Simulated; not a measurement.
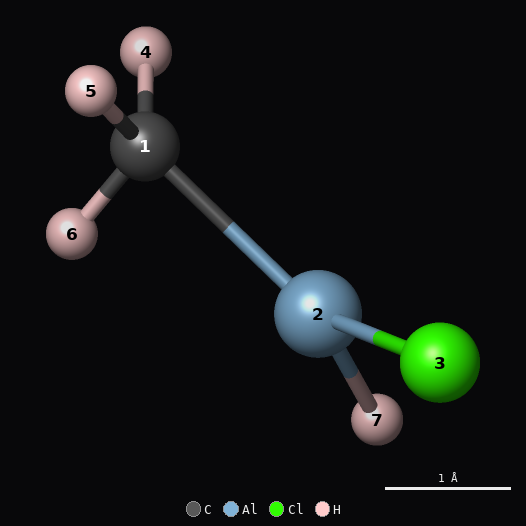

(Drawn from a calculation with the program.)

The atoms are numbered. Geometry: moved along internal coordinates away from the minimum.

Give the bond lengths.

```csv
bond,length (Å)
C1–Al2,1.938
C1–H4,1.095
C1–H5,1.091
C1–H6,0.965
Al2–Cl3,2.105
Al2–H7,1.579
```

Run time: the PBE-D4/def2-TZVPP run behind this (7 atoms in its input) took 1.2 s of wall time on 2 threads (processor not recorded). The program was a development build.
